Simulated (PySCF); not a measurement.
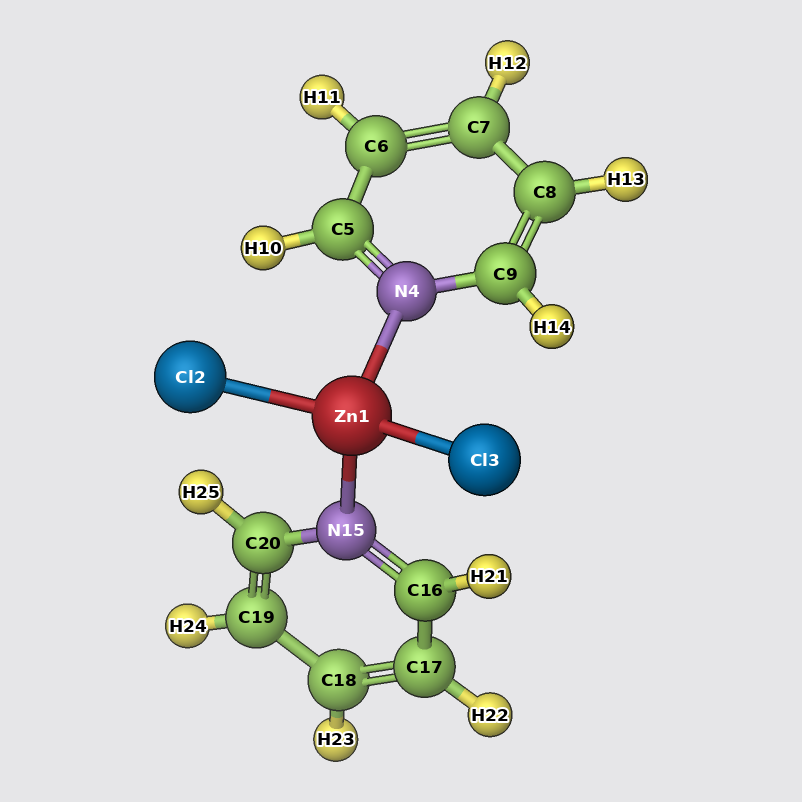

The geometry was computed by an optimisation with PBE0-D3(BJ)/def2-SVP. No frequency run is at hand to confirm it as a minimum.

Give the bond lengths. Leave out bonds to hydrogen.

```
   bond  length (Å)
Zn1–Cl2       2.226
Zn1–Cl3       2.227
 Zn1–N4       2.102
Zn1–N15       2.103
  N4–C5       1.336
  N4–C9       1.336
  C5–C6       1.390
  C6–C7       1.393
  C7–C8       1.393
  C8–C9       1.390
N15–C16       1.336
N15–C20       1.336
C16–C17       1.390
C17–C18       1.393
C18–C19       1.393
C19–C20       1.391
```

The PBE0-D3(BJ)/def2-SVP geometry optimisation behind this (25 atoms in its input) took 6.6 min (wall time) on 2 threads of Intel Xeon 6975P-C, with a peak memory of 2.7 GiB. The host was shared, so the time is rough.
